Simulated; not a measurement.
A series of calculations on ZrSiH4OF4

### Relaxation

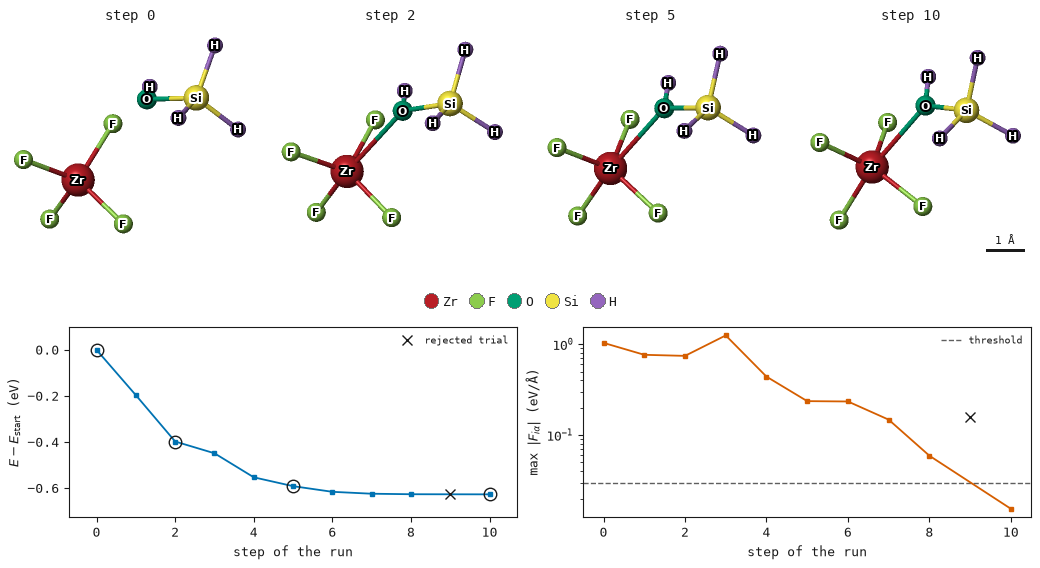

Frames of a relaxation of ZrSiH4OF4, marked on the history of the run. A ball-and-stick model, seen from a free direction.

The run was meant to prepare an end point of a later path (reaction) calculation, from a guessed geometry; whether the relaxed structure still is that end point isn't judged here.

Method: RHF/def2-SVP. Set-up: no spin polarisation; force threshold 0.03 eV/Å; at most 50 steps.

Question: What happens along the run?

Answer: The energy falls by 0.627 eV in 9 accepted moves (10 points after the start). The largest force component goes from 1 to 0.015 eV/Å. The line search rejected the trial step at point 9 of the run, counted from 0. The largest move after the best rigid fit is that of an H atom, 0.84 Å. By element the largest moves are H 0.84 Å, F 0.74 Å, Zr 0.57 Å, O 0.49 Å, Si 0.45 Å. Some distances before and after: O–Zr 3.254 → 2.349 Å, H–Zr 3.195 → 2.831 Å, O–Si 1.664 → 1.713 Å, F–Zr 1.898 → 1.930 Å. New bonds form, among them: O–Zr (3.25 → 2.35 Å). Among the angles between lasting bonds that change: F–Zr–F 112.5° → 123.2°, F–Zr–F 105.8° → 99.2°, O–Si–H 110.5° → 105.8°. Among other motions, groups turn about O–Si by about 25°. From step 0 to 2: Zr and O atoms move most (0.38 Å), energy −0.398 eV. From step 2 to 5: an H atom moves most (0.32 Å), energy −0.194 eV. From step 5 to 10: an H atom moves most (0.29 Å), energy −0.036 eV.

Limits of the set-up: Hartree-Fock leaves out electron correlation.

### Relaxation

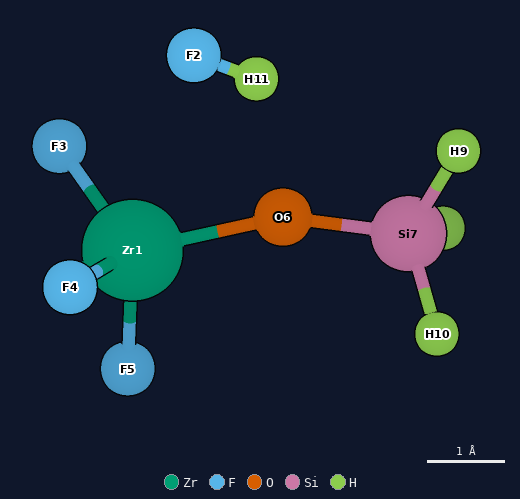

This is the input geometry for a relaxation of ZrSiH$_{4}$OF$_{4}$. Style: ball-and-stick. Shown at a tilt.

The run was meant to prepare an end point of a later path (reaction) calculation, from a guessed geometry; whether the relaxed structure still is that end point isn't judged here.

The calculation used RHF/def2-SVP.

Input
```yaml
crystal:
  periodic: [false, false, false]
  atoms:
    - { symbol: Zr, position_ang: [-0.176171, -0.049289, -0.596817] }
    - { symbol: F, position_ang: [-0.733267, 0.770709, 2.413717] }
    - { symbol: F, position_ang: [1.315515, -0.854329, 0.26499] }
    - { symbol: F, position_ang: [-0.003378, 1.836545, -0.766102] }
    - { symbol: F, position_ang: [-0.214178, -0.744462, -2.363424] }
    - { symbol: O, position_ang: [-1.943483, -0.576379, 0.235205] }
    - { symbol: Si, position_ang: [-3.491358, -1.157436, 0.311503] }
    - { symbol: H, position_ang: [-3.500891, -2.618406, 0.087137] }
    - { symbol: H, position_ang: [-4.031115, -0.864949, 1.6599] }
    - { symbol: H, position_ang: [-4.333334, -0.493461, -0.706585] }
    - { symbol: H, position_ang: [-1.496041, 0.318657, 2.205777] }
basis:
  gaussian: { orbitals: def2-SVP }
hamiltonian:
  xc: hf
relax:
  f_tol: 0.03
  max_steps: 50
```

Launched with:
```bash
dft run input.yaml --threads 4 --pin off --max-ram 5120MiB --backend cpu --events-out ev --progress --plain --runs-dir out
```

Q: Predict the outcome.

A: The largest move after the best rigid fit is that of F2, 0.56 Å. Largest moves by element: F 0.56 Å, H 0.35 Å, Zr 0.21 Å, Si 0.10 Å, O 0.10 Å. Among the contacts that change: Zr1–F2 3.170 → 2.464 Å, Zr1–H11 3.120 → 2.927 Å, Zr1–O6 2.023 → 1.959 Å, Zr1–F3 1.902 → 1.914 Å. New bonds form, among them: Zr1–F2 (3.17 → 2.46 Å). Among the angles between lasting bonds that change: Zr1–O6–Si7 158.0° → 163.8°, F3–Zr1–F4 112.9° → 117.2°, F3–Zr1–F5 106.4° → 102.5°. After 10 geometry steps the energy has fallen by 26.3 kJ/mol. The largest force component goes from 1.3 to 0.0071 eV/Å.

History of the run:

```tsv
step	E − E(0), kJ/mol	largest force component, eV/Å
0	0.00	1.2618
1	-10.64	1.1444
2	-19.90	1.1141
3	-23.39	0.6155
4	-25.56	0.2069
5	-25.61	0.2132
6	-26.03	0.0836
7	-26.14	0.1045
8	-26.25	0.1171
9	-26.28	0.1003
10	-26.29	0.0071
```

Final geometry:

```xyz
11

Zr   -0.2519   -0.0099   -0.4010
F    -0.4351    0.7518    1.9354
F     1.2032   -0.9602    0.4016
F    -0.0444    1.8800   -0.6233
F    -0.2155   -0.6430   -2.1993
O    -2.0306   -0.5752    0.1933
Si   -3.5540   -1.2119    0.2585
H    -3.5080   -2.6709    0.0275
H    -4.1145   -0.9522    1.6066
H    -4.4184   -0.5722   -0.7553
H    -1.2384    0.5308    2.3012
```

After the run, drawn alike:

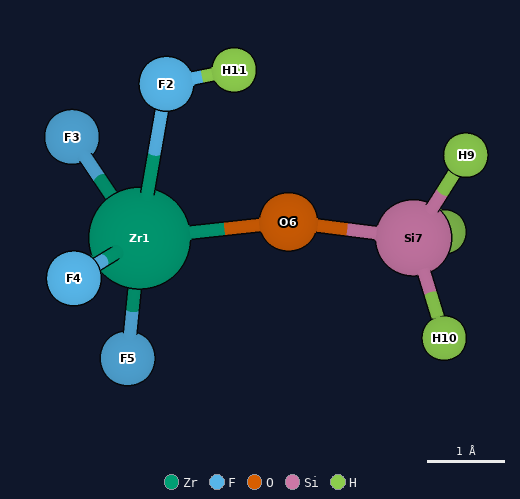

Limits of the set-up: the start holds two separate molecules, 2.2 Å apart at their closest, whose relative position is a soft coordinate and is computed without a dispersion correction; Hartree-Fock leaves out electron correlation.

### Path

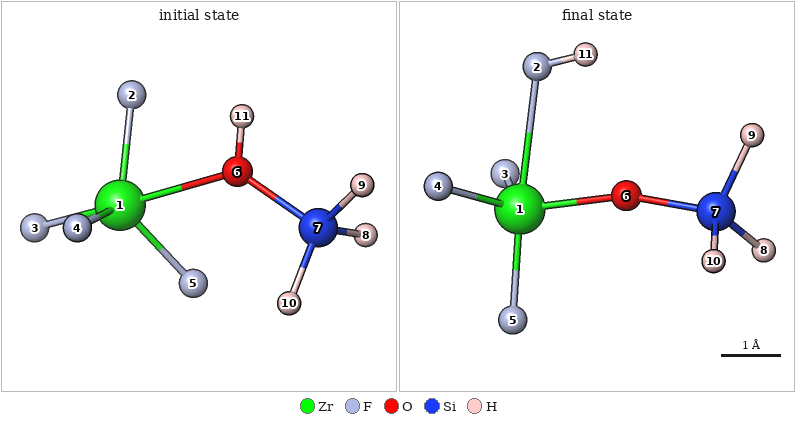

The two relaxed end points of a path for ZrSiH4OF4. The picture is a ball-and-stick view, seen at a tilt.

Method: RHF/def2-SVP.

Settings: 5 movable images; climbing image; force threshold 0.05 eV/Å; iteration limit 60.

Start:
```xyz
11

Zr    0.0030    0.0818    0.0123
F     0.3201   -0.1118    1.9041
F     1.8097    0.0585   -0.6058
F    -0.5957    1.8228   -0.5003
F    -0.7145   -1.3314   -1.0897
O    -2.1377   -0.2816    0.9080
Si   -3.5167   -1.0019    0.1924
H    -3.3634   -2.4632    0.2116
H    -4.6615   -0.5943    1.0289
H    -3.6129   -0.4581   -1.1660
H    -2.1381   -0.1536    1.8498
```

End:
```xyz
11

Zr   -0.2311    0.0033   -0.3441
F    -0.4896    0.7086    2.0029
F     1.1962   -0.9686    0.4822
F    -0.0148    1.8976   -0.5138
F    -0.1368   -0.5863   -2.1551
O    -2.0288   -0.5732    0.1782
Si   -3.5540   -1.2087    0.1784
H    -3.5019   -2.6618   -0.0862
H    -4.1579   -0.9807    1.5134
H    -4.3844   -0.5433   -0.8473
H    -1.3046    0.4802    2.3368
```

Predict the minimum-energy path and its barrier.

Answer. The highest point, image 4, lies 98.0 kJ/mol above the start and 32.8 kJ/mol above the end; the end is at +65.2 kJ/mol relative to the start. A hydrogen atom shifts from one atom to another. Breaking: O6–H11 (0.95 → 1.23 at the top → 2.51 Å). Forming: F2–H11 (2.46 → 1.10 at the top → 0.91 Å). The band converged in 20 iterations. The largest component of the band force went from 8 to 0.035 eV/Å. The climbing image converged on the top of the path. Its vibrational analysis gives one imaginary mode (1128i cm⁻¹), as a transition state must have.

Energies of the converged images:

```csv
image,path (Å),E (kJ/mol)
0,0.00,0.0
1,0.84,2.9
2,1.67,9.1
3,2.51,18.6
4,3.34,98.0
5,4.01,69.0
6,4.67,65.2
```

The geometry at the top of the path:

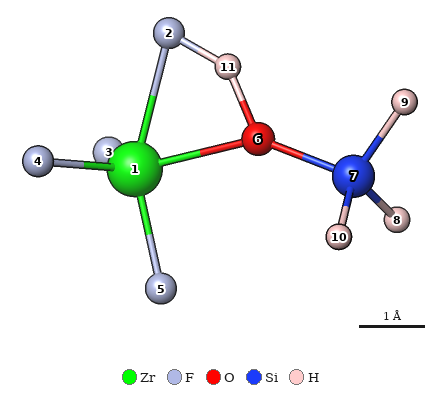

Limits of the set-up: Hartree-Fock leaves out electron correlation.

Timing: 4 timed runs behind this needed 22 s to 3.1 min of wall time each, on 4 threads of Arm Neoverse V1. The hosts were shared, so the times are rough. The program was a development build.
